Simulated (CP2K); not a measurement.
# C3H3BN2 (SMILES CB(C#N)C#N): PM6

Aim: the energy change on altering one bond length of C3H3BN2 at PM6, from 2 runs. 

The results are computed with CP2K 2026.2.

5 further runs of the same task are left out: 1 that didn't finish, 4 set aside as unsound or not needed.

**1. Starting point**

C3H3BN2 has 9 atoms, charge 0, and is taken as a singlet. SMILES: `CB(C#N)C#N`. The shape is that of a PBE0-D4/def2-TZVP optimisation.

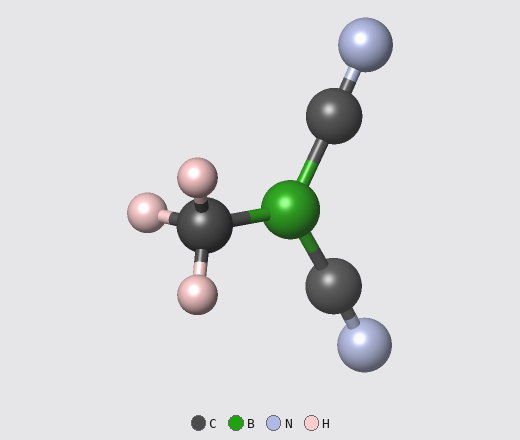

Viewed from a chosen angle; carbon dark grey, boron green, nitrogen light blue, hydrogen pink.

**2. A single-point energy at PM6**

File molecule.pdb:

```
HETATM    1 C    MOL A   1      -0.394  -0.581   0.985  1.00  0.00           C
HETATM    2 B    MOL A   1       0.162   0.158  -0.251  1.00  0.00           B
HETATM    3 C    MOL A   1       0.828  -0.599  -1.404  1.00  0.00           C
HETATM    4 N    MOL A   1       1.327  -1.198  -2.252  1.00  0.00           N
HETATM    5 C    MOL A   1       0.022   1.676  -0.406  1.00  0.00           C
HETATM    6 N    MOL A   1      -0.095   2.820  -0.491  1.00  0.00           N
HETATM    7 H    MOL A   1      -1.434  -0.844   0.730  1.00  0.00           H
HETATM    8 H    MOL A   1       0.117  -1.521   1.194  1.00  0.00           H
HETATM    9 H    MOL A   1      -0.445   0.043   1.878  1.00  0.00           H
END
```

File job.inp:

```
&GLOBAL
  PROJECT_NAME job
  RUN_TYPE ENERGY
  PRINT_LEVEL MEDIUM
&END GLOBAL
&FORCE_EVAL
  METHOD QUICKSTEP
  &DFT
    CHARGE 0
    MULTIPLICITY 1
    &QS
      METHOD PM6
      EPS_DEFAULT 1.0E-10
      &SE
        &COULOMB
          CUTOFF [angstrom] 50
          RC_RANGE [angstrom] 0
        &END COULOMB
        &EXCHANGE
          CUTOFF [angstrom] 50
          RC_RANGE [angstrom] 0
        &END EXCHANGE
      &END SE
    &END QS
    # no periodic images
    &POISSON
      PERIODIC NONE
      POISSON_SOLVER ANALYTIC
    &END POISSON
    # SCF settings
    &SCF
      SCF_GUESS ATOMIC
      EPS_SCF 1.0E-06
      MAX_SCF 100
      &DIAGONALIZATION
        ALGORITHM STANDARD
      &END DIAGONALIZATION
      &MIXING
        METHOD DIRECT_P_MIXING
        ALPHA 0.4
      &END MIXING
    &END SCF
    # extra output
    &PRINT
      &MOMENTS
        PERIODIC F
        REFERENCE COM
        MAX_MOMENT 1
      &END MOMENTS
      &MO ON
        ENERGIES T
        OCCUPATION_NUMBERS T
        NDIGITS 6
        &EACH
          QS_SCF 0
        &END EACH
        ADD_LAST NUMERIC
      &END MO
      &HIRSHFELD OFF
      &END HIRSHFELD
    &END PRINT
  &END DFT
  &SUBSYS
    # vacuum box
    &CELL
      ABC [angstrom] 18.8 20.3 20.1
      PERIODIC NONE
    &END CELL
    &TOPOLOGY
      COORD_FILE_NAME molecule.pdb
      COORD_FILE_FORMAT PDB
      CONN_FILE_FORMAT OFF
      &CENTER_COORDINATES
      &END CENTER_COORDINATES
    &END TOPOLOGY
  &END SUBSYS
&END FORCE_EVAL
```

Launch:

```sh
$ OMP_NUM_THREADS=1 cp2k.psmp -i job.inp > job.out 2>&1
```

Output:

```text
CP2K| version string:                                       CP2K version 2026.2
[...]
 GLOBAL| Method name                                                        CP2K
[...]
 GLOBAL| Run type                                                         ENERGY
[...]
                             - Atoms:                                          9
[...]
                             - Spherical basis functions:                     27
[...]
 Number of electrons:                                                         28
[...]
     1 P_Mix/Diag. 0.40E+00    0.0     0.94641468       -22.4222431314 -2.24E+01
[...]
    15 DIIS/Diag.  0.33E-06    0.0     0.00000053       -30.1762514090 -1.39E-11
  *** SCF run converged in    15 steps ***
  Core-core repulsion energy [eV]:                           1811.25859805306959
  Core Hamiltonian energy [eV]:                             -1303.65473332134638
  Two-electron integral energy [eV]:                        -2657.48285034696028
  Electronic energy [eV]:                                   -2632.39615849482652
  Total energy [eV]:                                         -821.13756044175693
  Atomic reference energy [eV]:                               823.47952495991728
  Heat of formation [kcal/mol]:                                54.00698907061122
[...]
 SE_DIPOLE| Moment [Debye]          1.50520306       1.82131726      -2.91692223
 SE_DIPOLE| Derivative [a.u.]       0.00000000       0.00000000       0.00000000
 ENERGY| Total FORCE_EVAL ( QS ) energy [hartree]            -30.176251408981997
[...]
```

It took 0.22 s on 1 thread of Arm Neoverse V2, shared host.

**3. The distorted shape at the same level**

File molecule.pdb:

```
HETATM    1 C    MOL A   1      -0.649  -0.111   0.881  1.00  0.00           C
HETATM    2 B    MOL A   1      -0.094   0.629  -0.355  1.00  0.00           B
HETATM    3 C    MOL A   1       0.573  -0.129  -1.509  1.00  0.00           C
HETATM    4 N    MOL A   1       1.072  -0.728  -2.357  1.00  0.00           N
HETATM    5 C    MOL A   1      -0.233   2.147  -0.511  1.00  0.00           C
HETATM    6 N    MOL A   1      -0.350   3.290  -0.595  1.00  0.00           N
HETATM    7 H    MOL A   1      -1.689  -0.373   0.626  1.00  0.00           H
HETATM    8 H    MOL A   1       0.117  -1.521   1.194  1.00  0.00           H
HETATM    9 H    MOL A   1      -0.700   0.513   1.774  1.00  0.00           H
END
```

File calc.inp:

```
&GLOBAL
  PROJECT_NAME calc
  RUN_TYPE ENERGY
  PRINT_LEVEL MEDIUM
&END

&FORCE_EVAL
  METHOD QS
  &DFT
    &QS
      METHOD PM6
      EPS_DEFAULT 1.0E-10
      &SE
        &COULOMB
          CUTOFF [angstrom] 50
          RC_RANGE [angstrom] 0
        &END
        &EXCHANGE
          CUTOFF [angstrom] 50
          RC_RANGE [angstrom] 0
        &END
      &END
    &END
    &POISSON
      PERIODIC NONE
      POISSON_SOLVER ANALYTIC
    &END
    &SCF
      SCF_GUESS ATOMIC
      EPS_SCF 1.0E-06
      MAX_SCF 100
      &DIAGONALIZATION
        ALGORITHM STANDARD
      &END
      &MIXING
        METHOD DIRECT_P_MIXING
        ALPHA 0.4
      &END
    &END
    &PRINT
      &MOMENTS
        PERIODIC F
        REFERENCE COM
        MAX_MOMENT 1
      &END
      &MO ON
        ENERGIES T
        OCCUPATION_NUMBERS T
        NDIGITS 6
        &EACH
          QS_SCF 0
        &END
        ADD_LAST NUMERIC
      &END
      &HIRSHFELD OFF
      &END
    &END
  &END
  &SUBSYS
    &CELL
      ABC 18.8 20.8 20.1
      PERIODIC NONE
    &END
    &TOPOLOGY
      COORD_FILE_NAME molecule.pdb
      COORD_FILE_FORMAT PDB
      CONN_FILE_FORMAT OFF
      &CENTER_COORDINATES
      &END
    &END
  &END
&END
```

Launch:

```sh
$ OMP_NUM_THREADS=1 cp2k.psmp calc.inp > calc.out
```

Output:

```text
CP2K| version string:                                       CP2K version 2026.2
[...]
 GLOBAL| Method name                                                        CP2K
[...]
 GLOBAL| Run type                                                         ENERGY
[...]
                             - Atoms:                                          9
[...]
                             - Spherical basis functions:                     27
[...]
 Number of electrons:                                                         28
[...]
     1 P_Mix/Diag. 0.40E+00    0.0     0.94668067       -22.5800857951 -2.26E+01
[...]
    16 DIIS/Diag.  0.63E-07    0.0     0.00000011       -30.0917343894 -6.17E-12
  *** SCF run converged in    16 steps ***
  Core-core repulsion energy [eV]:                           1789.01333546790624
  Core Hamiltonian energy [eV]:                             -1298.58217996476242
  Two-electron integral energy [eV]:                        -2618.53778176379183
  Electronic energy [eV]:                                   -2607.85107084665833
  Total energy [eV]:                                         -818.83773537875209
  Atomic reference energy [eV]:                               823.47952495991728
  Heat of formation [kcal/mol]:                               107.04221914300587
[...]
 SE_DIPOLE| Moment [Debye]          1.23946920       2.49579935      -3.23010119
 SE_DIPOLE| Derivative [a.u.]       0.00000000       0.00000000       0.00000000
 ENERGY| Total FORCE_EVAL ( QS ) energy [hartree]            -30.091734389372547
[...]
```

Wall time 0.22 s (1 thread of Arm Neoverse V2, shared host).

**4. Summary of results**

Level: PM6.

| quantity | value |
| --- | --- |
| first shape: total energy | -30.17625 Eh |
| first shape: dipole moment | 3.75 D |
| first shape: HOMO energy | -12.19 eV |
| first shape: heat of formation | 54.0 kcal/mol |
| distorted shape: total energy | -30.09173 Eh |
| distorted shape: dipole moment | 4.27 D |
| distorted shape: HOMO energy | -11.59 eV |
| distorted shape: heat of formation | 107.0 kcal/mol |
| energy change with the C1–H8 bond stretched from 1.090 to 1.635 Å | 2.300 eV |

With the C1–H8 bond stretched from 1.090 to 1.635 Å the energy rises by 2.30 eV (53 kcal/mol). The first shape isn't relaxed at this level, so the change isn't measured from a minimum.
